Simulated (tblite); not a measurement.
## Run report: C2H7Sn, polarizability calculation

The run: polarizability calculation of C2H7Sn, multiplicity 2, SMILES [CH2][SnH2][CH3]. Method and program: GFN1-xTB, U-SCC (tblite 0.8.0).

The geometry comes from this level: GFN2-xTB.

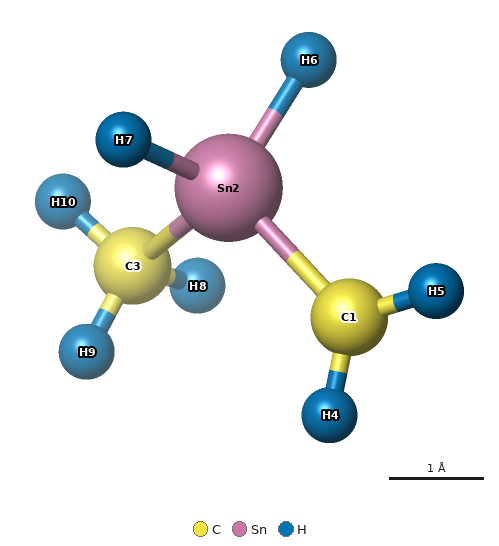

The structure (ball-and-stick view, seen at a tilt; atoms are numbered from 1 in the order of the input). Sticks mark near contacts.

Input file (script.py):
```python
# GFN1-xTB finite-field polarizability
import json
import numpy as np
from tblite.interface import Calculator
from tblite.library import ffi
from tblite.interface import symbols_to_numbers

symbols = list(map(str, np.loadtxt("start.xyz", skiprows=2, usecols=0, dtype=str, ndmin=1)))
numbers = np.array(symbols_to_numbers(symbols))
positions = np.loadtxt("start.xyz", skiprows=2, usecols=(1, 2, 3), ndmin=2) / 0.5291772

def dipole(field):
    calc = Calculator("GFN1-xTB", numbers, positions, charge=0, uhf=1)
    calc.set("verbosity", 0)
    calc.set("accuracy", 0.01)
    calc.add("spin-polarization", 1.0)
    calc.add("electric-field", ffi.new("double[3]", list(field)))
    return calc.singlepoint()

F = 0.001  # field step, atomic units
res = dipole([0.0, 0.0, 0.0])
alpha = np.array([(dipole(F * v).get('dipole') - dipole(-F * v).get('dipole')) / (2 * F) for v in np.eye(3)])
print(f"E = {res.get('energy'):.8f} Eh")
print("polarizability tensor (bohr^3)")
for row in alpha:
    print("".join(f"{v:12.4f}" for v in row))
w = np.linalg.eigvalsh((alpha + alpha.T) / 2)
print("principal values", np.round(w, 3), " isotropic %.3f" % w.mean())
out = {k: np.asarray(res.get(k)).tolist() for k in ("energy", "gradient", "charges", "dipole", "orbital-energies", "orbital-occupations")}
out.update(symbols=symbols, positions=(positions * 0.529177210903).tolist(), alpha=alpha.tolist())
json.dump(out, open("results.json", "w"))
```

File start.xyz:
```
10
start geometry
C     -1.446770     0.389360    -1.263230
Sn     0.314770     0.699630    -0.184520
C      0.743660    -0.968680     1.115740
H     -1.760100    -0.587140    -1.581300
H     -2.109550     1.190460    -1.530180
H      0.196590     2.138180     0.655020
H      1.606480     0.923810    -1.236060
H     -0.007360    -1.047530     1.893020
H      0.749840    -1.891490     0.547680
H      1.712430    -0.846610     1.583810
```

Run on 1 thread of Intel Xeon @ 2.50GHz (Skylake/Cascade Lake), 189 GiB of memory available, shared host.

Launch command:
```bash
python script.py
```

What the program printed:
```
E = -10.38379240 Eh
polarizability tensor (bohr^3)
     61.6956     -0.7851      5.3281
     -0.7850     58.1228     -4.9032
      5.3277     -4.9037     58.5948
principal values [52.203 58.959 67.252]  isotropic 59.471
```

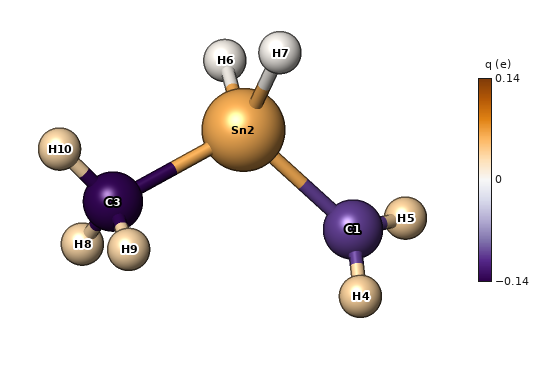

Mulliken charges, as the colour of each atom (ball-and-stick view, seen at a tilt; atoms are numbered from 1 in the order of the input). By element: C −0.14 to −0.10, Sn +0.06 and H 0.00 to +0.04 e.

Results in brief:

- outcome: converged
- total energy: −10.383792 hartree
- basis functions: 31
- largest force: 0.302 eV/Å
- dipole moment: 0.70 D
- wall time: 1.3 s
- peak memory: 0.066 GiB
